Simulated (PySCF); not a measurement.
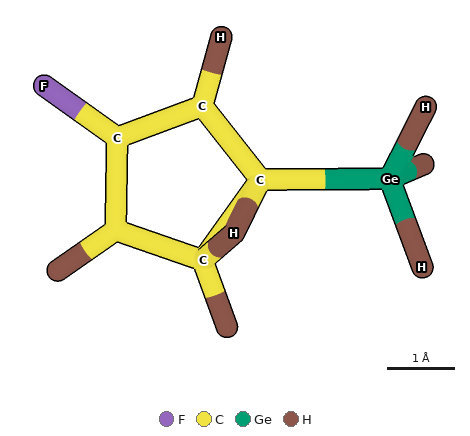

Figure 1. The input geometry (stick view, seen on its broad side). Sticks mark near contacts.

# Run report: C5H7FGe, saddle-point search

- system: C5H7FGe
- method: B3LYP-D3(BJ)/def2-SVP saddle search from the GFN2-xTB point and Hessian, gas phase (PySCF 2.14.0)

Input:
```
{"job": {"xc": "B3LYP", "basis": "def2-SVP", "kind": "refine"}, "charge": 0, "multiplicity": 1}
F      2.060579     1.540782     2.040995
C      1.288323     1.031746     1.063546
C      0.337691     0.047558     1.253787
C     -0.287320    -0.201384     0.018338
Ge    -1.431132    -1.692023    -0.451317
C      0.367755     0.731059    -0.958787
C      1.334083     1.451199    -0.260254
H      0.107229    -0.441402     2.181648
H     -0.801328     0.885449    -0.436678
H     -2.426881    -1.950158     0.628963
H     -0.639103    -2.934638    -0.676869
H     -2.154712    -1.351101    -1.714675
H      0.255479     0.682387    -2.028296
H      1.989338     2.200526    -0.660400
```

The first line tells a small driver script what to run in PySCF; the rest is the geometry in Å.

Hardware: 1 CPU thread, shared host.

Launched with:
```bash
OMP_NUM_THREADS=1 python <driver script> task.json out
```

What the program printed:
```
step      E/eV     max force
  0    -64520.40071   1.0096
  1    -64520.52748   0.1951
  2    -64520.52957   0.0258
  3    -64520.52969   0.0199
  4    -64520.52957   0.0347
  5    -64520.52848   0.0920
  6    -64520.52975   0.0068
```

Trajectory as extended XYZ (Å, eV, eV/Å), 7 frames, from step=0 to step=6:
```
14
Properties=species:S:1:pos:R:3:forces:R:3 step=0 energy=-64520.40071
F     2.0606    1.5408    2.0410   -0.2490  -0.1190  -0.2700
C     1.2883    1.0317    1.0635    0.8000   0.2670   0.5550
C     0.3377    0.0476    1.2538   -0.2290  -0.1950   0.2140
C    -0.2873   -0.2014    0.0183    0.0950  -0.2360  -0.5010
Ge   -1.4311   -1.6920   -0.4513    0.2930   0.4690   0.1030
C     0.3678    0.7311   -0.9588    0.1030  -0.5660   0.0850
C     1.3341    1.4512   -0.2603    0.2110   0.2950   0.0720
H     0.1072   -0.4414    2.1816   -0.1680  -0.1530   0.5220
H    -0.8013    0.8854   -0.4367   -0.5310   0.4190   0.0610
H    -2.4269   -1.9502    0.6290   -0.5810  -0.1020   0.7140
H    -0.6391   -2.9346   -0.6769    0.5870  -0.7510  -0.1310
H    -2.1547   -1.3511   -1.7147   -0.4110   0.2510  -0.7540
H     0.2555    0.6824   -2.0283   -0.2190  -0.0440  -0.4630
H     1.9893    2.2005   -0.6604    0.2980   0.4670  -0.2070
14
Properties=species:S:1:pos:R:3:forces:R:3 step=1 energy=-64520.52748
F     2.0529    1.5399    2.0488   -0.0220  -0.0120  -0.0330
C     1.3056    1.0228    1.0695    0.1170   0.0670   0.1410
C     0.3209    0.0547    1.2658   -0.0530  -0.1160   0.1390
C    -0.2842   -0.2024    0.0130   -0.0710   0.0240  -0.1120
Ge   -1.4344   -1.6992   -0.4601   -0.0380  -0.0320  -0.0130
C     0.3900    0.7090   -0.9609   -0.1430  -0.0900  -0.0420
C     1.3627    1.4433   -0.2611    0.1290   0.0810  -0.0240
H     0.0471   -0.3918    2.2187   -0.0180  -0.0030   0.0390
H    -0.8107    0.9229   -0.4536    0.0370  -0.0240  -0.0110
H    -2.3973   -1.9979    0.7047    0.0130   0.0080  -0.0070
H    -0.5832   -2.9492   -0.7585    0.0040   0.0050  -0.0010
H    -2.2350   -1.3169   -1.7240    0.0110  -0.0040   0.0210
H     0.2521    0.6524   -2.0388   -0.0190   0.0010  -0.0650
H     2.0136    2.2124   -0.6637    0.0530   0.0940  -0.0340
14
Properties=species:S:1:pos:R:3:forces:R:3 step=2 energy=-64520.52957
F     2.0557    1.5315    2.0500    0.0000   0.0060   0.0060
C     1.3080    1.0183    1.0707    0.0060  -0.0060   0.0040
C     0.3155    0.0529    1.2665   -0.0100   0.0050   0.0080
C    -0.2904   -0.1979    0.0090    0.0170  -0.0110   0.0020
Ge   -1.4359   -1.7015   -0.4604    0.0030   0.0080   0.0050
C     0.3901    0.7096   -0.9641    0.0080  -0.0180  -0.0090
C     1.3708    1.4407   -0.2624   -0.0030   0.0070   0.0020
H     0.0310   -0.3855    2.2219    0.0090   0.0030  -0.0180
H    -0.8057    0.9280   -0.4578   -0.0210   0.0150   0.0010
H    -2.3873   -2.0015    0.7121    0.0000  -0.0020   0.0010
H    -0.5747   -2.9436   -0.7617    0.0000  -0.0020  -0.0020
H    -2.2446   -1.3258   -1.7187   -0.0070   0.0000  -0.0040
H     0.2490    0.6561   -2.0437   -0.0020   0.0000   0.0010
H     2.0185    2.2187   -0.6613    0.0010  -0.0050   0.0010
14
Properties=species:S:1:pos:R:3:forces:R:3 step=3 energy=-64520.52969
F     2.0489    1.5365    2.0538   -0.0040  -0.0040  -0.0090
C     1.3062    1.0198    1.0721   -0.0030   0.0070   0.0030
C     0.3134    0.0544    1.2659    0.0080   0.0030  -0.0180
C    -0.2881   -0.1988    0.0067   -0.0050   0.0030   0.0030
Ge   -1.4364   -1.7011   -0.4602   -0.0030   0.0010   0.0000
C     0.3947    0.7073   -0.9657    0.0050   0.0050   0.0110
C     1.3723    1.4406   -0.2616   -0.0010  -0.0060   0.0040
H     0.0290   -0.3859    2.2193   -0.0060  -0.0040   0.0120
H    -0.8044    0.9271   -0.4621    0.0020  -0.0050   0.0010
H    -2.3777   -2.0054    0.7197    0.0030   0.0000  -0.0020
H    -0.5774   -2.9420   -0.7727    0.0000  -0.0010  -0.0020
H    -2.2576   -1.3234   -1.7106    0.0020   0.0010   0.0050
H     0.2557    0.6533   -2.0453    0.0000  -0.0010  -0.0060
H     2.0216    2.2176   -0.6594    0.0010   0.0010  -0.0030
14
Properties=species:S:1:pos:R:3:forces:R:3 step=4 energy=-64520.52957
F     2.0417    1.5500    2.0544   -0.0020   0.0020   0.0050
C     1.3025    1.0260    1.0743    0.0180  -0.0100  -0.0120
C     0.3119    0.0590    1.2708   -0.0190  -0.0020   0.0290
C    -0.2867   -0.2017    0.0119    0.0140  -0.0100  -0.0160
Ge   -1.4363   -1.7012   -0.4613    0.0060  -0.0020  -0.0060
C     0.3988    0.6987   -0.9643    0.0170  -0.0050   0.0030
C     1.3741    1.4369   -0.2622   -0.0160  -0.0010   0.0040
H     0.0234   -0.3736    2.2278    0.0070   0.0080  -0.0260
H    -0.8005    0.9197   -0.4647   -0.0160   0.0130   0.0000
H    -2.3642   -2.0233    0.7236   -0.0020  -0.0030   0.0050
H    -0.5822   -2.9381   -0.8066   -0.0050   0.0140   0.0080
H    -2.2703   -1.3010   -1.6962   -0.0030  -0.0070   0.0030
H     0.2639    0.6368   -2.0442   -0.0030   0.0030   0.0020
H     2.0238    2.2118   -0.6634    0.0020   0.0010   0.0000
14
Properties=species:S:1:pos:R:3:forces:R:3 step=5 energy=-64520.52848
F     2.0126    1.5548    2.0722    0.0000  -0.0070  -0.0180
C     1.2918    1.0273    1.0799   -0.0280   0.0020  -0.0130
C     0.2907    0.0678    1.2632    0.0140   0.0030  -0.0280
C    -0.2853   -0.1976   -0.0059   -0.0140   0.0320   0.0330
Ge   -1.4386   -1.7004   -0.4584   -0.0550  -0.0350   0.0080
C     0.4215    0.6941   -0.9738   -0.0240   0.0180   0.0170
C     1.3878    1.4317   -0.2574   -0.0040  -0.0130   0.0080
H    -0.0182   -0.3608    2.2146    0.0030   0.0020   0.0070
H    -0.7886    0.9265   -0.4965    0.0380  -0.0210   0.0000
H    -2.2926   -2.0592    0.7779    0.0460   0.0240  -0.0760
H    -0.5799   -2.9154   -0.8689   -0.0260   0.0200   0.0040
H    -2.3532   -1.3005   -1.6403    0.0470  -0.0190   0.0530
H     0.3030    0.6306   -2.0556    0.0090  -0.0030   0.0030
H     2.0490    2.2011   -0.6511   -0.0040  -0.0030   0.0010
14
Properties=species:S:1:pos:R:3:forces:R:3 step=6 energy=-64520.52975
F     2.0412    1.5422    2.0569    0.0020   0.0000   0.0000
C     1.3029    1.0224    1.0739   -0.0050  -0.0010  -0.0020
C     0.3088    0.0580    1.2665    0.0020   0.0000  -0.0020
C    -0.2876   -0.1990    0.0057   -0.0030   0.0040   0.0040
Ge   -1.4367   -1.7010   -0.4600   -0.0010   0.0000   0.0020
C     0.4002    0.7032   -0.9666   -0.0040   0.0030   0.0010
C     1.3755    1.4380   -0.2609    0.0000  -0.0020  -0.0010
H     0.0186   -0.3781    2.2205    0.0000   0.0000   0.0020
H    -0.8008    0.9259   -0.4689    0.0060  -0.0030  -0.0010
H    -2.3591   -2.0197    0.7306    0.0010   0.0010   0.0000
H    -0.5786   -2.9358   -0.7975    0.0020  -0.0030  -0.0020
H    -2.2773   -1.3147   -1.6944   -0.0010   0.0010  -0.0010
H     0.2658    0.6457   -2.0468    0.0020   0.0000  -0.0010
H     2.0273    2.2129   -0.6590    0.0000   0.0000   0.0000
```

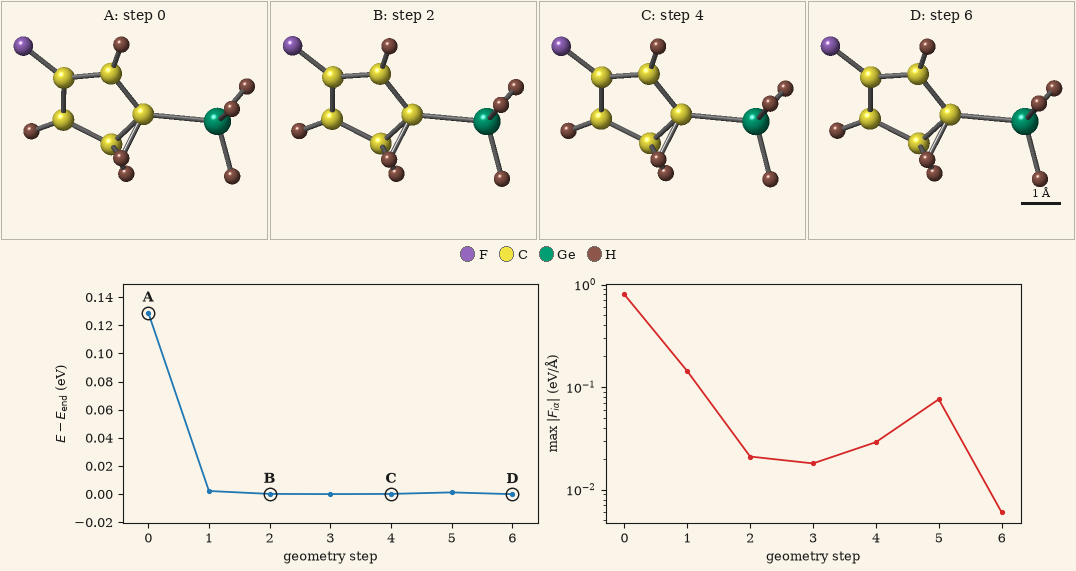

Figure 2. Frames of the saddle-point search (ball-and-stick view, seen at a tilt) above the curves, on which the letters mark them (steps are counted from 0).

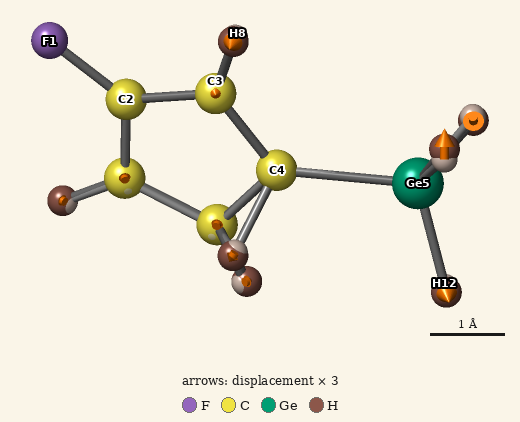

Figure 3. Start (faint) and end (solid) with the displacements as orange arrows, magnified 3 times (ball-and-stick view, seen at a tilt). The two geometries are laid on each other by the best rigid fit. After 6 geometry steps the energy has fallen by 0.129 eV. Largest force component: 0.8 eV/Å at the start, 0.006 eV/Å at the end. The largest move after the best rigid fit is that of H10, 0.14 Å. By element the largest moves are H 0.14 Å, C 0.04 Å, F 0.02 Å, Ge 0.01 Å. Distances before and after: Ge5–H10 1.492 → 1.539 Å, Ge5–H12 1.495 → 1.543 Å, C4–H9 1.285 → 1.324 Å, C6–C7 1.393 → 1.410 Å. Among the angles that change: H9–C6–H13 108.2° → 105.7°, C4–H9–C6 71.3° → 68.8°. (Atoms are counted from 1 in the order of the input.)

Results in brief:

```csv
quantity,value
outcome,converged
total energy,−2371.085755 hartree
wall time,93 s
peak memory,0.62 GiB
```

Hardware: one thread of Arm Neoverse V2. The machine was shared with other jobs.
